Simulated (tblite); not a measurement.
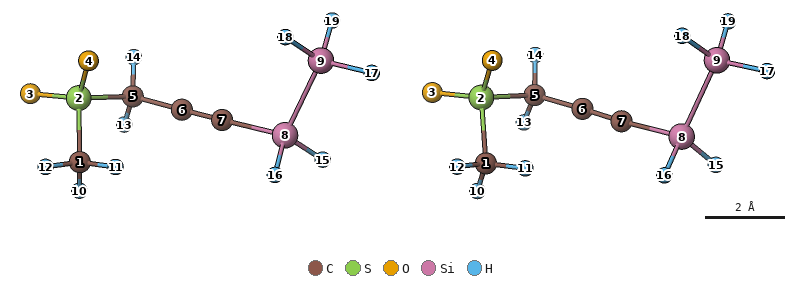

Two geometries of C$_{4}$H$_{10}$O$_{2}$SSi$_{2}$, drawn at one scale. One is the start of a relaxation, the other its converged end. Style: ball-and-stick. Shown from a free direction.

All numbers below come from GFN2-xTB geometry optimisation, gas phase in tblite. 

Q: Which one is relaxed?

A: The right one is the relaxed one. The energy falls by 4.16 kcal/mol in 68 geometry steps. H12 moves most after the best rigid fit: 0.35 Å. Largest moves by element: H 0.35 Å, C 0.16 Å, O 0.13 Å, Si 0.10 Å, S 0.07 Å. Near-neighbour distances that change, for instance: C1–S2 1.767 → 1.814 Å, C5–C6 1.472 → 1.432 Å, S2–C5 1.803 → 1.837 Å, S2–O3 1.469 → 1.438 Å. Bond angles that change, for instance: Si9–Si8–H15 110.1° → 115.0°, C7–Si8–H16 109.2° → 104.4°, C7–Si8–H15 109.5° → 105.0°. Cost: 1.2 s on 1 thread of Arm Neoverse N1 (shared host).
